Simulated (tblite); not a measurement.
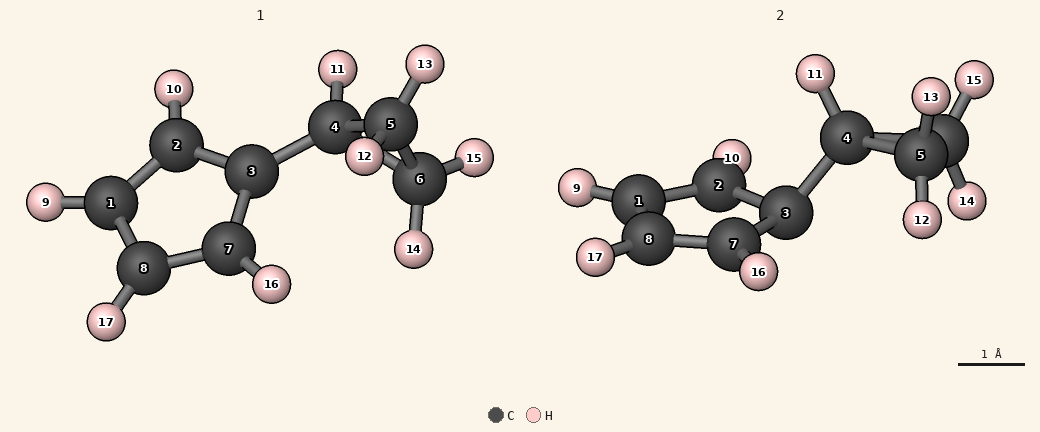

Two geometries of C$_{8}$H$_{9}$ (multiplicity 2), drawn at one scale. One is the start of a relaxation, the other its converged end. A ball-and-stick model, seen from a free direction.

All numbers below come from GFN2-xTB geometry optimisation, gas phase in tblite 0.8.0. 

Which geometry has the lower energy?

Structure 1 is the relaxed one. H10 moves most after the best rigid fit: 1.41 Å. By element the largest moves are H 1.41 Å, C 0.79 Å. Near-neighbour distances that change, for instance: C3–C4 1.520 → 1.445 Å, C2–C3 1.481 → 1.427 Å, C5–H13 1.127 → 1.079 Å, C6–H14 1.111 → 1.079 Å. Among the angles between lasting bonds that change: C4–C3–C7 113.3° → 127.3°, C2–C3–C4 111.6° → 125.3°, C4–C5–H13 111.2° → 117.0°. The energy falls by 125.1 kJ/mol in 97 geometry steps.

Cost: the GFN2-xTB geometry optimisation behind this (17 atoms in its input) took 0.5 s of wall time on one thread of Arm Neoverse V2, with a peak memory of 0.18 GiB. The host was shared, so the time is rough.
